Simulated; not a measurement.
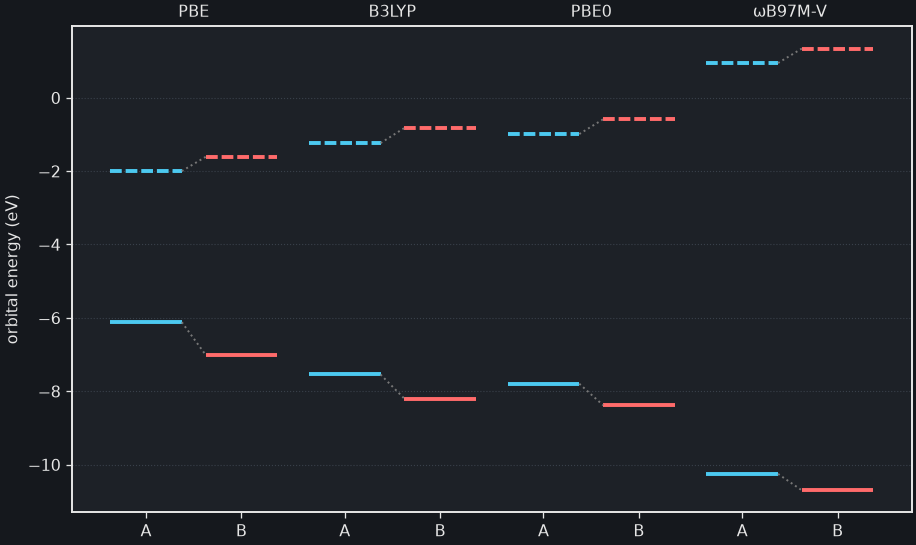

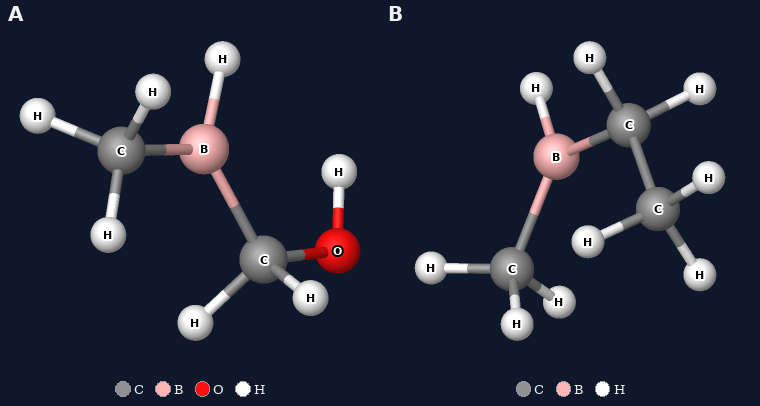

One change: A, C₂H₇BO (SMILES CBCO), becomes B, C₃H₉B (SMILES CBCC). OH on C is replaced by CH₃. HOMO (solid) and LUMO (dashed) computed in def2-TZVPP at PBE0-D4/def2-TZVP geometries, both minima by their frequencies, gas phase. Empty levels above zero depend strongly on the basis.

> What does the change do to HOMO and LUMO?

PBE: the HOMO falls by 0.89 eV, the LUMO rises by 0.39 eV, and the separation goes from 4.12 to 5.40 eV. B3LYP: the HOMO falls by 0.66 eV, the LUMO rises by 0.41 eV, and the separation goes from 6.31 to 7.38 eV. PBE0: the HOMO falls by 0.59 eV, the LUMO rises by 0.40 eV, and the separation goes from 6.81 to 7.80 eV. ωB97M-V: the HOMO falls by 0.45 eV, the LUMO rises by 0.40 eV, and the separation goes from 11.20 to 12.04 eV.

> Do the functionals agree on the effect?

They agree on the direction for both levels; the HOMO shift lies between −0.89 and −0.45 eV and the LUMO shift between 0.39 and 0.41 eV, while the separations themselves differ by up to 7.1 eV between functionals.

Known limits of this run: one conformer of each flexible molecule.
